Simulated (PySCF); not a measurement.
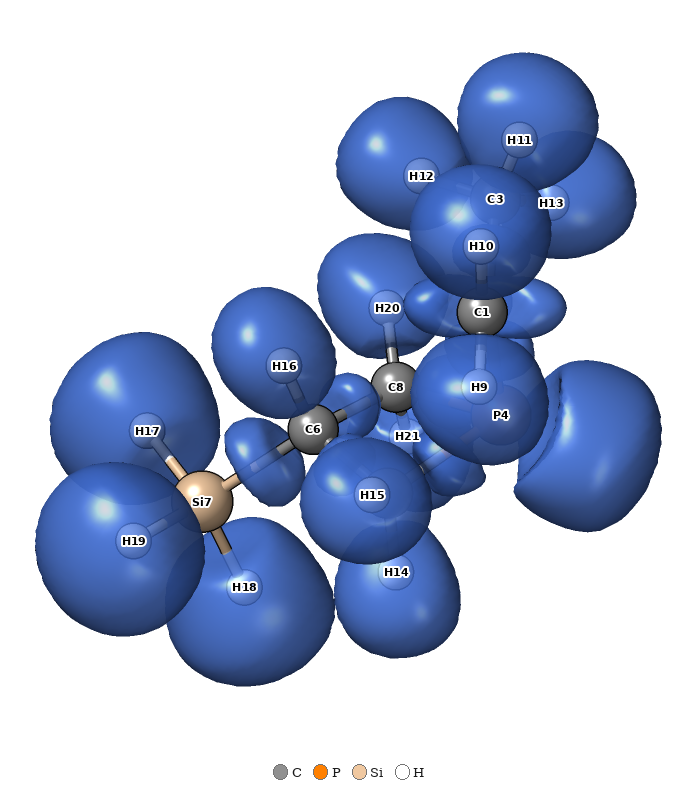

Figure. C6H13PSi (SMILES C=C(C)P1CC([SiH3])C1). Isosurface of the ELF at 0.8 (blue), seen at an oblique angle. Only the valence region is drawn (cores and ρ < 0.01 e/Å³ removed).

Geometry: GFN2-xTB.

These are results of PySCF 2.14.0, PBE0/pcSseg-1, SCF density, gas phase, non-relativistic, not measurements.

```yaml
atoms:
  - { symbol: C, position_ang: [-2.1232, -0.5910, -1.7425] }
  - { symbol: C, position_ang: [-1.8169, -0.4455, -0.4601] }
  - { symbol: C, position_ang: [-2.6394, 0.3878, 0.4771] }
  - { symbol: P, position_ang: [-0.4794, -1.4436, 0.3133] }
  - { symbol: C, position_ang: [0.9411, -1.0274, -0.8417] }
  - { symbol: C, position_ang: [1.1917, 0.3094, -0.1249] }
  - { symbol: Si, position_ang: [3.0010, 0.8627, 0.0458] }
  - { symbol: C, position_ang: [0.4745, -0.0758, 1.1790] }
  - { symbol: H, position_ang: [-1.5489, -1.2225, -2.4004] }
  - { symbol: H, position_ang: [-2.9614, -0.0787, -2.1891] }
  - { symbol: H, position_ang: [-3.6225, 0.5893, 0.0562] }
  - { symbol: H, position_ang: [-2.1508, 1.3432, 0.6706] }
  - { symbol: H, position_ang: [-2.7592, -0.1266, 1.4307] }
  - { symbol: H, position_ang: [1.7520, -1.7418, -0.6869] }
  - { symbol: H, position_ang: [0.7173, -0.9737, -1.9055] }
  - { symbol: H, position_ang: [0.6060, 1.0842, -0.6294] }
  - { symbol: H, position_ang: [3.0422, 2.0702, 0.8724] }
  - { symbol: H, position_ang: [3.7568, -0.2091, 0.6982] }
  - { symbol: H, position_ang: [3.5524, 1.1262, -1.2838] }
  - { symbol: H, position_ang: [-0.0962, 0.7056, 1.6772] }
  - { symbol: H, position_ang: [1.1539, -0.5260, 1.9057] }
```

Question: Identify the bonds, lone pairs and shells in this picture.

Answer: The surface consists of four regions between bonded C–C atoms (shared pairs), three regions between bonded C–P atoms (shared pairs), one region between bonded C–Si atoms (shared pairs), 13 regions around hydrogen nuclei and one lobe on P, pointing away from the bonds (lone pairs).

Values along some short contacts:
C–C (1.33 Å): the ELF peaks at about 0.95 between the atoms; a short, multiple covalent bond. C–P (1.84 Å): the ELF peaks at about 0.95 between the atoms; a covalent bond.

The PBE0/pcSseg-1 NMR shielding run behind this (21 atoms in its input) took 55 s of wall time on one thread of Arm Neoverse V1, with a peak memory of 0.93 GiB. The host was shared with other jobs.
